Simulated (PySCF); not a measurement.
# Run report: CH$_{9}$GeOSi$_{2}$, geometry relaxation

System: CH$_{9}$GeOSi$_{2}$, multiplicity 2.
Method: PBE0-D3(BJ)/def2-SVP geometry optimisation, gas phase (PySCF 2.14.0).

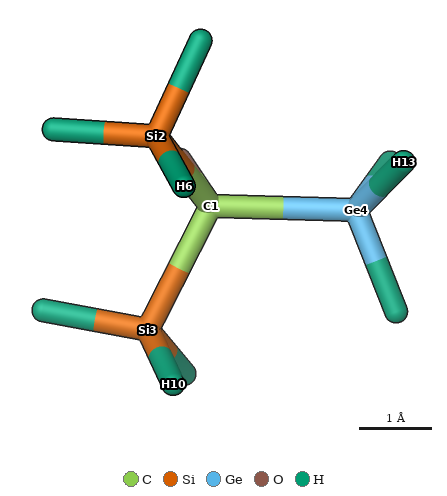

Figure 1. The starting structure (stick view, seen at a tilt; atoms are numbered from 1 in the order of the input). Sticks mark near contacts.

The input
```
{"job": {"xc": "PBE0", "basis": "def2-SVP", "d3": "d3bj", "grid": 2, "kind": "geom", "shake": 0.01}, "charge": 0, "multiplicity": 2}
C     -0.230546     0.327345     0.168736
Si     1.456321     0.407941     1.083778
Si    -1.179412    -1.273874     0.724201
Ge    -0.103130     0.603763    -1.838002
O     -0.947568     1.304375     0.707657
H      2.281870    -0.689018     0.585430
H      2.045036     1.703579     0.715059
H      1.209152     0.351591     2.511699
H     -1.266705    -1.222122     2.204857
H     -0.399346    -2.422855     0.242625
H     -2.485777    -1.199436     0.111624
H     -0.909924     1.826469    -2.190386
H      1.236707     0.805793    -2.372341
H     -0.713155    -0.538158    -2.640527
```

The first line tells a small driver script what to run in PySCF; the rest is the geometry in Å.

Run on 1 CPU thread, shared host.

Launch command:
```bash
OMP_NUM_THREADS=1 python <driver script> task.json out
```

Output
```
step   0  E = -2773.46813794  max force = 0.034005
step   1  E = -2773.47688548  max force = 0.003892
step   2  E = -2773.47736685  max force = 0.001450
step   3  E = -2773.47743172  max force = 0.000559
step   4  E = -2773.47745099  max force = 0.000285
step   5  E = -2773.47746301  max force = 0.000424
optimisation converged
```

Trajectory as extended XYZ (Å, eV, eV/Å), 6 frames, from step=0 to step=5
```
14
Properties=species:S:1:pos:R:3:forces:R:3 step=0 energy=-75469.91212
C    -0.2306    0.3273    0.1687   -0.2480   0.1628  -0.4143
Si    1.4563    0.4079    1.0838   -0.4741   0.0405  -0.6087
Si   -1.1794   -1.2739    0.7242    1.0496   0.5997   0.2730
Ge   -0.1031    0.6038   -1.8380   -1.1821  -0.5298   0.6339
O    -0.9476    1.3044    0.7077   -0.2853   0.3927   0.2894
H     2.2819   -0.6890    0.5854    0.4543  -0.4820  -0.1239
H     2.0450    1.7036    0.7151    0.2309   0.3336  -0.0550
H     1.2091    0.3516    2.5117   -0.0528  -0.1089   0.7862
H    -1.2667   -1.2221    2.2049   -0.0405  -0.1142   0.1032
H    -0.3993   -2.4229    0.2426    0.1134  -0.4713  -0.1134
H    -2.4858   -1.1994    0.1116   -0.8225  -0.0571  -0.3492
H    -0.9099    1.8265   -2.1904   -0.3358   0.4981   0.0928
H     1.2367    0.8058   -2.3723    1.7486   0.1792  -0.4370
H    -0.7132   -0.5382   -2.6405   -0.1559  -0.4434  -0.0769
14
Properties=species:S:1:pos:R:3:forces:R:3 step=1 energy=-75470.15015
C    -0.3187    0.4520    0.1661    0.0381  -0.0578  -0.0333
Si    1.4109    0.4199    1.0362    0.0110   0.1785   0.0286
Si   -1.0919   -1.2375    0.7177   -0.1793   0.1194   0.0830
Ge   -0.1638    0.5951   -1.8341   -0.1387   0.0321  -0.2001
O    -1.0133    1.4470    0.7038    0.0797  -0.1805   0.0581
H     2.2270   -0.7216    0.5258   -0.0553  -0.0269  -0.0571
H     2.0867    1.7072    0.7010    0.0173  -0.0217   0.0103
H     1.2284    0.3174    2.5109   -0.0160  -0.0252   0.0167
H    -1.1911   -1.2866    2.2056    0.0389  -0.0068  -0.0129
H    -0.2909   -2.3864    0.2008    0.0744   0.0602  -0.0375
H    -2.4592   -1.2843    0.1280   -0.0378  -0.0346  -0.0101
H    -0.9797    1.8543   -2.2066    0.1050  -0.1647   0.0107
H     1.3038    0.7632   -2.2893   -0.0258  -0.0217   0.0274
H    -0.7542   -0.6539   -2.5511    0.0885   0.1497   0.1162
14
Properties=species:S:1:pos:R:3:forces:R:3 step=2 energy=-75470.16325
C    -0.3233    0.4552    0.1686    0.0445  -0.0519  -0.0419
Si    1.4059    0.4259    1.0346    0.0071   0.0419   0.0106
Si   -1.0998   -1.2279    0.7202   -0.0746   0.0382   0.0189
Ge   -0.1633    0.5955   -1.8349    0.0181   0.0016  -0.0098
O    -1.0159    1.4402    0.7206   -0.0306   0.0156   0.0494
H     2.1974   -0.7205    0.4959   -0.0077  -0.0045  -0.0218
H     2.0926    1.7095    0.7106    0.0006  -0.0075   0.0067
H     1.2262    0.3016    2.5090   -0.0005  -0.0110  -0.0031
H    -1.1773   -1.2880    2.2081    0.0179  -0.0062  -0.0039
H    -0.2742   -2.3498    0.1821    0.0197   0.0068  -0.0155
H    -2.4725   -1.2931    0.1397    0.0053  -0.0088   0.0074
H    -0.9694    1.8391   -2.2314    0.0001   0.0057  -0.0176
H     1.3076    0.7526   -2.2765    0.0003  -0.0029   0.0141
H    -0.7400   -0.6545   -2.5319   -0.0002  -0.0169   0.0064
14
Properties=species:S:1:pos:R:3:forces:R:3 step=3 energy=-75470.16501
C    -0.3279    0.4594    0.1711    0.0136  -0.0112  -0.0110
Si    1.4032    0.4289    1.0320   -0.0013  -0.0101  -0.0044
Si   -1.1050   -1.2226    0.7213   -0.0083   0.0057  -0.0018
Ge   -0.1613    0.5949   -1.8332    0.0155  -0.0097   0.0169
O    -1.0211    1.4410    0.7304   -0.0263   0.0287   0.0089
H     2.1861   -0.7147    0.4734    0.0044   0.0061  -0.0046
H     2.0913    1.7134    0.7176   -0.0026   0.0031   0.0039
H     1.2292    0.2875    2.5056    0.0048  -0.0063  -0.0016
H    -1.1669   -1.2916    2.2092    0.0073  -0.0054   0.0011
H    -0.2726   -2.3332    0.1684   -0.0056  -0.0043  -0.0024
H    -2.4811   -1.2937    0.1504    0.0036   0.0023   0.0057
H    -0.9631    1.8343   -2.2498   -0.0039   0.0086  -0.0107
H     1.3139    0.7460   -2.2609    0.0033   0.0038   0.0033
H    -0.7305   -0.6637   -2.5206   -0.0046  -0.0112  -0.0033
14
Properties=species:S:1:pos:R:3:forces:R:3 step=4 energy=-75470.16554
C    -0.3311    0.4622    0.1727   -0.0061   0.0116   0.0101
Si    1.4018    0.4300    1.0297   -0.0032  -0.0146  -0.0060
Si   -1.1084   -1.2198    0.7221    0.0109  -0.0022  -0.0019
Ge   -0.1590    0.5935   -1.8312    0.0083  -0.0095   0.0116
O    -1.0255    1.4431    0.7340   -0.0050   0.0059  -0.0146
H     2.1846   -0.7070    0.4578    0.0042   0.0054  -0.0001
H     2.0865    1.7182    0.7232   -0.0034   0.0047   0.0032
H     1.2341    0.2757    2.5026    0.0047  -0.0046   0.0005
H    -1.1594   -1.2953    2.2100    0.0024  -0.0034   0.0015
H    -0.2792   -2.3284    0.1597   -0.0088  -0.0039   0.0005
H    -2.4877   -1.2893    0.1596   -0.0011   0.0055   0.0032
H    -0.9586    1.8302   -2.2614   -0.0024   0.0032  -0.0033
H     1.3190    0.7432   -2.2498    0.0015   0.0046  -0.0011
H    -0.7229   -0.6703   -2.5141   -0.0022  -0.0026  -0.0038
14
Properties=species:S:1:pos:R:3:forces:R:3 step=5 energy=-75470.16586
C    -0.3335    0.4640    0.1737   -0.0138   0.0181   0.0163
Si    1.4009    0.4305    1.0276   -0.0011  -0.0064  -0.0019
Si   -1.1116   -1.2175    0.7236    0.0107  -0.0046   0.0022
Ge   -0.1560    0.5913   -1.8297    0.0024  -0.0059   0.0001
O    -1.0292    1.4449    0.7343    0.0110  -0.0112  -0.0218
H     2.1868   -0.6976    0.4428    0.0010   0.0017   0.0006
H     2.0792    1.7243    0.7307   -0.0028   0.0030   0.0027
H     1.2400    0.2620    2.4998    0.0024  -0.0030   0.0009
H    -1.1517   -1.2989    2.2116   -0.0006  -0.0008   0.0005
H    -0.2905   -2.3277    0.1522   -0.0049  -0.0010   0.0003
H    -2.4948   -1.2808    0.1707   -0.0031   0.0049   0.0016
H    -0.9551    1.8249   -2.2707   -0.0017  -0.0011   0.0034
H     1.3239    0.7429   -2.2414   -0.0007   0.0032  -0.0029
H    -0.7142   -0.6765   -2.5105    0.0012   0.0030  -0.0020
```

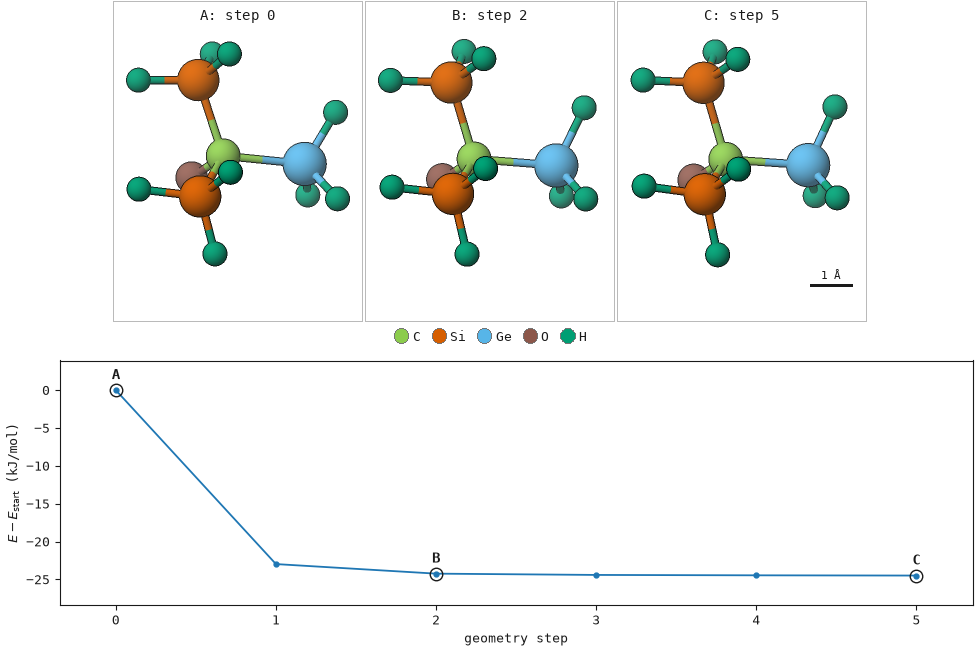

Figure 2. Frames of the relaxation (ball-and-stick view, seen at a tilt) above the curves, on which the letters mark them (steps are counted from 0).

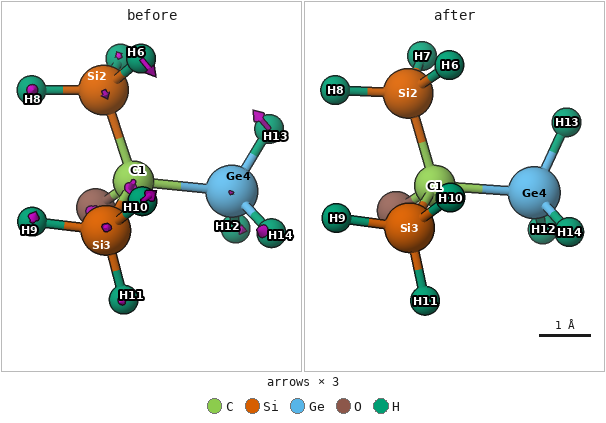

Figure 3. Before (left) and after (right) the relaxation, at one scale (ball-and-stick view, seen at a tilt). The pink arrows give the displacements, magnified 3 times. The atom that moves furthest after the best rigid fit is H13 (0.20 Å). By element the largest moves are H 0.20 Å, C 0.17 Å, O 0.17 Å, Si 0.08 Å, Ge 0.03 Å. Among the contacts that change: Ge4–H13 1.457 → 1.544 Å, Si3–H11 1.445 → 1.491 Å, Si2–H8 1.450 → 1.491 Å, Si2–H6 1.461 → 1.494 Å. Among the angles that change: Si2–C1–Si3 109.1° → 102.7°, C1–Ge4–H13 116.1° → 110.8°, Ge4–C1–O5 109.6° → 114.8°. The energy falls by 24.5 kJ/mol in 5 geometry steps. Largest force component: 1.7 eV/Å at the start, 0.022 eV/Å at the end. (Atoms are counted from 1 in the order of the input.)

Key numbers

| quantity | value |
| --- | --- |
| outcome | converged |
| total energy | −2773.477463 hartree |
| ⟨S²⟩ | 0.755 |
| dipole moment | 1.74 D |
| point group | C1 |
| wall time | 1.9 min |
| peak memory | 0.75 GiB |

Hardware used: one thread of Arm Neoverse V2. The machine was shared with other jobs.
